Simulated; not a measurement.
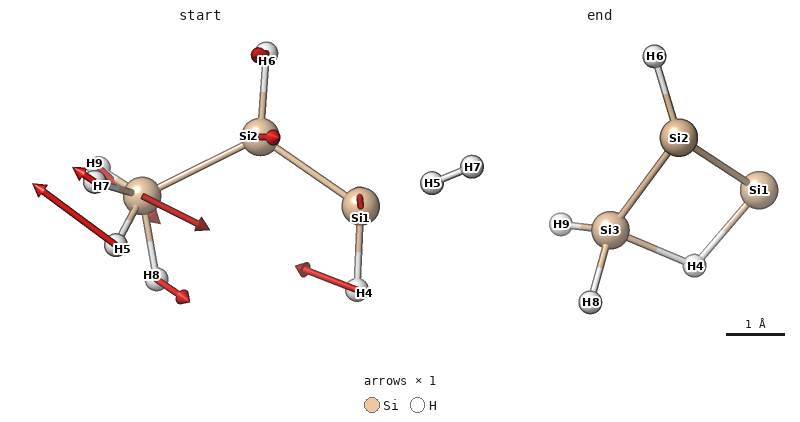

The structure of Si$_{3}$H$_{6}$ before (left) and after (right) a relaxation, at one scale. The red arrows give the displacements, at their true length.

A ball-and-stick model, seen face on.

Theory: RKS PBE-D4/def2-SVP. Set-up: force threshold 0.03 eV/Å; at most 250 steps.

**What changed between the two?**

The largest move after the best rigid fit is that of H5, 1.82 Å. Largest moves by element: H 1.82 Å, Si 1.35 Å. Some distances before and after: Si3–H4 4.097 → 1.690 Å, Si3–H5 1.420 → 3.448 Å, Si3–H7 1.487 → 2.997 Å, Si1–Si3 3.836 → 2.728 Å. New bonds form: H5–H7 (1.18 → 0.77 Å), Si3–H4 (4.10 → 1.69 Å). Bonds break: Si3–H5 (1.42 → 3.45 Å), Si3–H7 (1.49 → 3.00 Å). Bond angles that change, for instance: Si1–Si2–Si3 119.0° → 74.7°, Si2–Si1–H4 120.7° → 86.7°, Si2–Si3–H9 111.1° → 128.7°. After 46 accepted moves (47 points after the start) the energy has fallen by 339.4 kJ/mol. Largest force component: 4.5 eV/Å at the start, 0.005 eV/Å at the end. The line search rejected the trial step at point 23 of the run, counted from 0. The forces were under the threshold at step 31 (counted from 0), but the run went on from there. Cost: 44 s on 2 threads of Intel Xeon Platinum 8488C, on a shared host.
